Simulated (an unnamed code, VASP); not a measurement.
# Mg2C in two plane-wave programs, part 2 of 2

Aim: how closely do two programs agree when they are given the same cell, functional and k mesh? The cell is generated by rule, not measured, and may not be a known phase. The cell comes out of the VASP series on this material, whose earlier steps may have relaxed, scaled or displaced it; both programs get it as it stands.

VASP 6.6.1 and the unnamed code.

So far. Step 2 (VASP: band structure, HSE06): The run ends at a pressure of 16.48 GPa.

The structure was built from a prototype and need not be the compound's stable phase.

### 3. The unnamed code: band structure, HSE06

Level of this step: the unnamed code beside VASP: Kohn-Sham DFT, plane waves, HSE06 (unnamed code).

The unnamed code runs on its default PAW (the set named soft_2) files.

The same cell, functional, mesh and smearing now go to the unnamed code, which takes its cutoff from its data sets.

Contents of input.yaml:

```yaml
crystal:
  lattice:
    - [0.0, 2.59372, 2.59372]
    - [2.59372, 0.0, 2.59372]
    - [2.59372, 2.59372, 0.0]
  atoms:
    - { symbol: C, position: [0.0, 0.0, 0.0] }
    - { symbol: Mg, position: [0.25, 0.25, 0.25] }
    - { symbol: Mg, position: [0.75, 0.75, 0.75] }
hamiltonian:
  xc: { exchange: pbe, correlation: pbe, exx: { coeff: 0.25, omega: 0.2 } }
  pseudopotentials: { kind: paw }
kpoints:
  mp_grid: { grid: [6, 6, 6] }
  band_path:
    path:
      - [0.0, 0.0, 0.0]
      - [0.5, 0.0, 0.5]
      - [0.5, 0.21429, 0.71429]
      - [0.41071, 0.33929, 0.75]
      - [0.16071, 0.16071, 0.32143]
      - [0.05357, 0.05357, 0.10714]
      - [0.21429, 0.21429, 0.21429]
      - [0.55357, 0.39286, 0.55357]
      - [0.58929, 0.25, 0.66071]
      - [0.5, 0.28571, 0.71429]
      - [0.5, 0.5, 0.5]
      - [0.375, 0.375, 0.75]
      - [0.5, 0.0, 0.5]
    npoints: 1
scf:
  occupations: { method: gaussian, width: 0.02 }
  n_extra_bands: 7
output:
  forces: true
  stress: true
  eigenvalues: true
```

Started as:

```
$ dft run input.yaml --threads 4 --pin off --max-ram 9216MiB --backend cpu --events-out ev --progress --plain --runs-dir out
```

Numbers of over 12 decimals in the logs are rounded to 6 here.

Log:

```text
Warning: output.stress: scf.convergence.dr2_threshold = 1e-7 eV (the SCF's general default) is looser than the 3e-10 eV advised for a printed stress (1e-10 eV for each atom of the cell: 3). What an SCF threshold leaves in a stress goes as its square root, and in the free energy as the threshold itself, and one threshold admits the most on a small cell: [figures from the program's tests cut] Set scf.convergence.dr2_threshold to 3e-10 eV or tighter. The threshold is an SCF's pass mark: one that does not reach it within its budget of iterations ends unconverged, or closes short of it on a stop that the run arms, and scf.convergence.dr2_threshold's page says what that costs each kind of run
Warning: output.stress: scf.exx.energy_threshold = 1e-6 eV is looser than the 3e-8 eV advised for a stress under a hybrid functional (1e-8 eV for each atom of the cell: 3). Every SCF of the exchange loop can meet its threshold on dr2 while the loop round them stops early: no threshold on dr2 bounds what that leaves in the stress. Set scf.exx.energy_threshold to 3e-8 eV or tighter. The threshold is the loop's pass mark: a loop that does not reach it within its budget of cycles ends unconverged, and scf.exx.energy_threshold's page has the law
scf.n_extra_bands = 7 over 12 filled bands (N_el = 24.0): the run solves 19 bands
Engine: dft, x86_64-unknown-linux-gnu
Pseudopotentials: kind: paw
Pseudopotential: C, paw, valence charge 4, recommended cutoff 420 eV (normal), C.paw
Pseudopotential: Mg, paw, valence charge 10, recommended cutoff 420 eV (normal), Mg.paw
Functional definition: unnamed
  parameter a_1 = 0.25
  parameter omega_1 = 0.2/angstrom
  exchange = pbe_x + (-a_1)*pbe_x_sr(omega_1) + a_1*exact_x_sr(omega_1)
  correlation = pbe_c
Crystal: 3 atoms, lattice volume = 34.898 Å³
Basis set: ecut = 420 eV, 701 PW (Γ), exchange–correlation on 50×50×50 points (8 copies of the dense FFT grid, shifted against one another)
Bands: 19, of which v1, the nominal top of the filled ones, is band 12 counted from 1 (11 counted from 0)
Symmetry: 48 space group operations
Space group: Fm-3m (ITA 225), of the structure as read, at distance tolerance 3.3e-5 Å
k-points: 16 of 216
Non-local potential: C, projectors of the file, l = 0: 2, l = 1: 2, l = 2: 1
Non-local potential: Mg, projectors of the file, l = 0: 3, l = 1: 2, l = 2: 1
PAW form: soft (Blöchl's): semilocal exchange-correlation on the pseudo side does not see the compensation charge
PAW frozen core: C, regenerated for the run's functional, and the local potential with it (the file was generated under x = pbe(κ = 0.804, μ = 0.219515), c = pbe(β = 0.066725))
PAW frozen core: Mg, regenerated for the run's functional, and the local potential with it (the file was generated under x = pbe(κ = 0.804, μ = 0.219515), c = pbe(β = 0.066725))
PAW one-centre angular grid: C, 110 points (default); XC on 64 Gauss nodes
PAW one-centre angular grid: Mg, 110 points (default); XC on 96 Gauss nodes
Initial density: superposition of atomic densities (neutral atoms: chi_scale 0, normalization atom), corrected by the library's trained network
Initial wavefunctions: pseudopotential atomic-orbital guess
Functional: x = pbe(κ = 0.804, μ = 0.219515), c = pbe(β = 0.066725), warm-up for x = pbe(κ = 0.804, μ = 0.219515) + 0.25 (exact − pbe) at short range (hse, ω = 0.2 Å⁻¹), c = pbe(β = 0.066725)
SCF iter   1: F=—  HF=-4097.460027 eV  |F-HF|=—  |Δ(HF+E_count)|=         —  Δρ=1.55e-3  dr2=1.14e-3  ethr=1.77e-3  ⟨swp⟩=9.4  Hψ=1445  notcnv=0
preconditioner: auto → none  [insulator: Δε(μ)=0.723 eV  Ē_g=12.860 eV  σ=0.020 eV  W_gap=1.00  n_scr=14 (ndim 8)  ℏωp=17.8 eV  f_vac=0.000  D(μ)=0.00/eV (n_scr^D=0)]
SCF iter   2: F=—  HF=-4097.459656 eV  |F-HF|=—  |Δ(HF+E_count)|=   3.71e-4  Δρ=6.01e-4  dr2=1.50e-4  ethr=4.76e-6  ⟨swp⟩=4.3  Hψ=748  notcnv=0  defer=9
iter 3 solved again at ethr=3.00e-9 eV; its pass at ethr=6.24e-7 eV (dr2=7.20e-7 eV) is discarded
SCF iter   3: F=-4097.459565 eV  HF=-4097.459565 eV  |F-HF|=4.19e-7  |Δ(HF+E_count)|=   9.07e-5  Δρ=8.31e-5  dr2=6.67e-7  ethr=3.00e-9  ⟨swp⟩=3.8  Hψ=1242  notcnv=0
SCF 1 stopped early in 3 iterations: F = -4097.459565 eV  dr2 = 6.67e-7
  greatest PAW one-centre occupation: 1.000 electrons in one spin orbital (limit 2), on the Mg atom at site 2 (counted from 0), in its partial waves of l = 0
Initial density: handed on by an earlier stage of this run
Initial wavefunctions: those handed on with the density
Functional: x = pbe(κ = 0.804, μ = 0.219515) + 0.25 (exact − pbe) at short range (hse, ω = 0.2 Å⁻¹), c = pbe(β = 0.066725)
Exchange kernel: α = 0.2500, screened, ω = 0.2000 Å⁻¹, Wigner–Seitz truncation, v(0) = 1129.2860 eV·Å³, q-mesh 6×6×6, nearest image of the exchange supercell L = 22.01 Å, pair-density grid 15×15×15, without the augmentation charges, whose exchange is taken in its separable form by FFT convolution over the k-point mesh (sized by the pseudopotential files, 24×24×24 at the most), smooth part of the exact exchange by density-matrix convolution
Frozen-core exchange: fock
SCF iter   1: F=—  HF=-4098.171885 eV  |F-HF|=—  |Δ(HF+E_count)|=         —  Δρ=6.35e-3  dr2=7.26e-3  ethr=2.78e-8  ⟨swp⟩=8.1  Hψ=1656  notcnv=0
preconditioner: auto → none  [insulator: Δε(μ)=1.456 eV  Ē_g=14.614 eV  σ=0.020 eV  W_gap=1.00  n_scr=14 (ndim 8)  ℏωp=17.8 eV  f_vac=0.000  D(μ)=0.00/eV (n_scr^D=0)]
SCF iter   2: F=—  HF=-4098.167458 eV  |F-HF|=—  |Δ(HF+E_count)|=   4.43e-3  Δρ=2.29e-3  dr2=1.70e-3  ethr=2.78e-8  ⟨swp⟩=4.0  Hψ=983  notcnv=0
SCF iter   3: F=—  HF=-4098.166958 eV  |F-HF|=—  |Δ(HF+E_count)|=   5.00e-4  Δρ=4.40e-4  dr2=4.67e-4  ethr=2.78e-8  ⟨swp⟩=4.0  Hψ=868  notcnv=0
SCF iter   4: F=—  HF=-4098.171111 eV  |F-HF|=—  |Δ(HF+E_count)|=   4.15e-3  Δρ=5.99e-4  dr2=1.37e-4  ethr=2.78e-8  ⟨swp⟩=4.0  Hψ=1003  notcnv=0
SCF iter   5: F=—  HF=-4098.171057 eV  |F-HF|=—  |Δ(HF+E_count)|=   5.39e-5  Δρ=8.07e-5  dr2=9.41e-6  ethr=2.78e-8  ⟨swp⟩=3.7  Hψ=706  notcnv=0
SCF iter   6: F=-4098.171098 eV  HF=-4098.171101 eV  |F-HF|=2.67e-6  |Δ(HF+E_count)|=   4.33e-5  Δρ=7.49e-5  dr2=3.53e-6  ethr=1.17e-8  ⟨swp⟩=3.0  Hψ=664  notcnv=0
SCF 2 stopped early in 6 iterations: F = -4098.171098 eV  dr2 = 3.53e-6
hybrid outer 1: dexx = +4.424e-3 eV, tail = 4.35e-5 eV
Exchange kernel: α = 0.2500, screened, ω = 0.2000 Å⁻¹, Wigner–Seitz truncation, v(0) = 1129.2860 eV·Å³, q-mesh 6×6×6, nearest image of the exchange supercell L = 22.01 Å, pair-density grid 15×15×15, without the augmentation charges, whose exchange is taken in its separable form by FFT convolution over the k-point mesh (sized by the pseudopotential files, 24×24×24 at the most), smooth part of the exact exchange by density-matrix convolution
Frozen-core exchange: fock
SCF iter   1: F=—  HF=-4098.171001 eV  |F-HF|=—  |Δ(HF+E_count)|=         —  Δρ=5.26e-5  dr2=1.14e-6  ethr=9.07e-7  ⟨swp⟩=3.2  Hψ=644  notcnv=0
preconditioner: auto → none  [insulator: Δε(μ)=1.479 eV  Ē_g=14.619 eV  σ=0.020 eV  W_gap=1.00  n_scr=14 (ndim 8)  ℏωp=17.8 eV  f_vac=0.000  D(μ)=0.00/eV (n_scr^D=0)]
SCF iter   2: F=—  HF=-4098.171001 eV  |F-HF|=—  |Δ(HF+E_count)|=   3.44e-8  Δρ=1.29e-5  dr2=8.56e-8  ethr=4.52e-9  ⟨swp⟩=4.0  Hψ=718  notcnv=0
SCF iter   3: F=—  HF=-4098.171001 eV  |F-HF|=—  |Δ(HF+E_count)|=   2.39e-7  Δρ=7.77e-6  dr2=2.52e-8  ethr=1.16e-10  ⟨swp⟩=4.1  Hψ=872  notcnv=0
SCF iter   4: F=-4098.171001 eV  HF=-4098.171001 eV  |F-HF|=1.31e-9  |Δ(HF+E_count)|=   1.00e-8  Δρ=2.30e-6  dr2=1.13e-9  ethr=7.43e-11  ⟨swp⟩=3.0  Hψ=580  notcnv=0
SCF 3 converged in 4 iterations: F = -4098.171001 eV  dr2 = 1.13e-9
  Residual-converged pass: ⟨swp⟩=2.8  Hψ=500  notcnv=0  max |occ|·‖R‖ = 2.3e-6 eV (tolerance 2.4e-6 eV)  dr2=1.13e-9  dr2_onsite=9.44e-10  max |Δocc| = 0.0e0
hybrid outer 2: dexx = +2.196e-7 eV, tail = 1.85e-8 eV, Δε = 2.23e-3 eV (about 9.17e-5 eV left of the loop's levels)
NSCF: frozen V_eff on 13 k-points
hybrid SCF converged: 2 outer / 10 inner (+3 warm-up), last move |dexx| = 2.20e-7 eV, tail = 1.85e-8 eV
Stability not checked: this state was not tested for a lower state beside it, because the functional holds exact exchange (a hybrid, or Hartree-Fock), whose exchange loop this test does not read (fock_operator; see scf.lower_state_search)
Free energy (F): -4098.171001 eV
Frozen-core exchange: fock
Harris-Foulkes:  -4098.171001 eV  (|F-HF|=1.31e-9)
Internal energy: -4098.171001 eV  (E = F + TS)
E sigma→0 (E₀):  -4098.171001 eV
Fermi energy:    9.251117 eV
--- Per-component energies (eV) ---
  E_band       = -676.535514
  E_kinetic    = 244.929774
  E_local      = -2959.807559  (includes V_loc(G=0)·N_el)
  E_nonlocal   = 215.115853
  E_hartree    = 1046.788483
  E_xc         = -89.145837
  E_vxc        = -111.958216  (∫ρ·V_xc dr)
  E_exx        = -112.467459  (= α·E_x^exact, valence–valence)
  E_paw        = -588.403777  (= ΣΔE_a)
  E_vpaw       = 66.541865  (= ΣTr[D̂ρ^β])
  E_aug_tail   = 0.000009  (compensation charges beyond the density's cutoff)
  E_ewald      = -1855.093488
  E_core_change = -0.087001  (= ΣΔE_core)
  E_smearing   = -0.000000  (= −TS)
  E_closure    = 0.000001  (closes the sum)
  Σ components = -4098.171001   (vs F -4098.171001, Δ=0.00e0)
--- Forces (eV/Å), atoms counted from 1 ---
  atom   1  C     -0.00000000     0.00000000    -0.00000000
  atom   2  Mg     0.00000000     0.00000000     0.00000000
  atom   3  Mg     0.00000000    -0.00000000     0.00000000
  max |Σ_I F_I| component: 5.55e-17 eV/Å
--- Stress (GPa, compression-positive) ---
       16.475704       0.000000       0.000000
        0.000000      16.475704       0.000000
        0.000000       0.000000      16.475704
  P = ⅓ Tr σ = 16.4757 GPa (164.757 kbar)
--- Band table (eV; the first three rows and the last of 16) ---
  k-point 0: bands = [... 8 lower, -4.0078, 8.5118, 8.5118, 8.5118, 11.8469, 17.1797, 17.1797, 17.1797, ... 3 higher]
  k-point 1: bands = [... 8 lower, -3.6432, 6.7098, 8.3870, 8.3870, 13.0866, 17.0473, 17.3001, 17.3001, ... 3 higher]
  k-point 2: bands = [... 8 lower, -2.7105, 4.1993, 8.1674, 8.1674, 13.9366, 16.2282, 16.2282, 16.6028, ... 3 higher]
  k-point 15: bands = [... 8 lower, -1.3679, 4.4014, 5.7869, 5.9221, 11.9683, 16.2484, 17.8100, 19.3379, ... 3 higher]
```

It took 14 s on 4 threads of Intel Xeon 6975P-C (Granite Rapids), shared host; peak memory 0.87 GiB; 49 s of CPU time.

Reading the cycles: dr2 is the Hartree energy of the density residual (eV), the measure of convergence; HF is the Harris–Foulkes estimate of the energy, which meets the free energy F at convergence.

### 4. Side by side

Known differences besides the PAW data sets themselves: exact exchange at q = 0 is treated differently, which shows on coarse meshes; VASP keeps PBE cores, the unnamed code makes them for the functional; the data sets hold 24 valence electrons in the unnamed code (default PAW (the set named soft_2) files) and 8 in VASP; the cutoff is 420 eV in the unnamed code and 520 eV in VASP; VASP takes a coarser grid for exact exchange (PRECFOCK = Fast). Total energies have different zeros and are not compared.

The two programs side by side:

| quantity | unnamed code | VASP | difference |
| --- | --- | --- | --- |
| pressure (GPa) | 16.48 | 16.48 | -0.01 |
| gap over the path points (eV) | 1.472 | 1.464 | +0.008 |

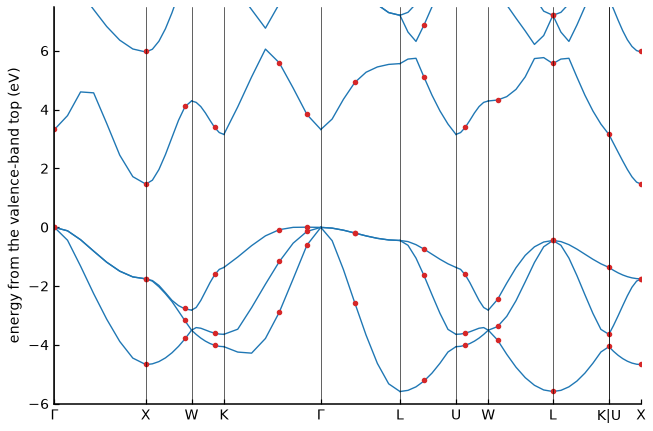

Bands from VASP (lines) and levels from the unnamed code (dots). Dots without a line are higher empty bands that the VASP plot leaves out.

Levels at points of the path, from each program's valence-band top (eV; 3 filled, then empty):

| k (reciprocal lattice) | unnamed code | VASP |
| --- | --- | --- |
| 0.000 0.000 0.000 | -0.01 -0.01 -0.01 3.33 8.66 8.66 | -0.01 -0.01 -0.01 3.32 8.64 8.64 |
| 0.500 0.000 0.500 | -4.66 -1.75 -1.75 1.47 5.99 12.02 | -4.67 -1.76 -1.76 1.46 5.96 12.00 |
| 0.500 0.214 0.714 | -3.78 -3.17 -2.76 4.10 8.49 8.62 | -3.79 -3.19 -2.78 4.10 8.48 8.60 |
| 0.411 0.339 0.750 | -4.00 -3.58 -1.61 3.40 7.87 9.72 | -4.01 -3.60 -1.62 3.39 7.85 9.70 |
| 0.161 0.161 0.321 | -2.88 -1.16 -0.08 5.59 7.61 8.52 | -2.89 -1.17 -0.09 5.59 7.60 8.50 |
| 0.054 0.054 0.107 | -0.60 -0.14 0.00 3.83 8.59 8.76 | -0.61 -0.14 0.00 3.83 8.56 8.74 |
| 0.214 0.214 0.214 | -2.56 -0.20 -0.20 4.93 8.45 8.52 | -2.57 -0.20 -0.20 4.92 8.43 8.51 |
| 0.554 0.393 0.554 | -5.21 -1.64 -0.74 5.11 6.89 8.06 | -5.23 -1.64 -0.74 5.10 6.87 8.05 |
| 0.589 0.250 0.661 | -4.00 -3.58 -1.61 3.40 7.87 9.72 | -4.01 -3.60 -1.62 3.39 7.85 9.70 |
| 0.500 0.286 0.714 | -3.82 -3.37 -2.44 4.33 8.02 9.38 | -3.84 -3.38 -2.46 4.32 8.00 9.35 |

Among the levels compared (up to four filled and three empty ones at each point), filled levels agree within 21 meV and empty ones within 35 meV. The unnamed code's pressure holds a Pulay correction of 0.14 GPa; VASP's holds none.

### 5. Results

```json
{
  "difference in gap over the path points (band structure, HSE06)": "0.0081 eV"
}
```

In words: The difference in gap over the path points is 0.0081 eV (band structure, HSE06), within the 0.08 eV picked in this series as the mark of a large difference. How closely two codes agree says nothing of how well the functional describes the real material.

[Lines on the potential files, build, host, timing and source positions are cut from VASP's logs without a mark.]

[Logs are printed without paths, hosts, clocks, repeated set-up lines and the standing remarks that a program may print on its own settings, such as how far it seeks lower states.]

[Hosts, paths, dates, database ids (printed as entryN), source tags and the programs' standing remarks are cut or masked in the printed files.]
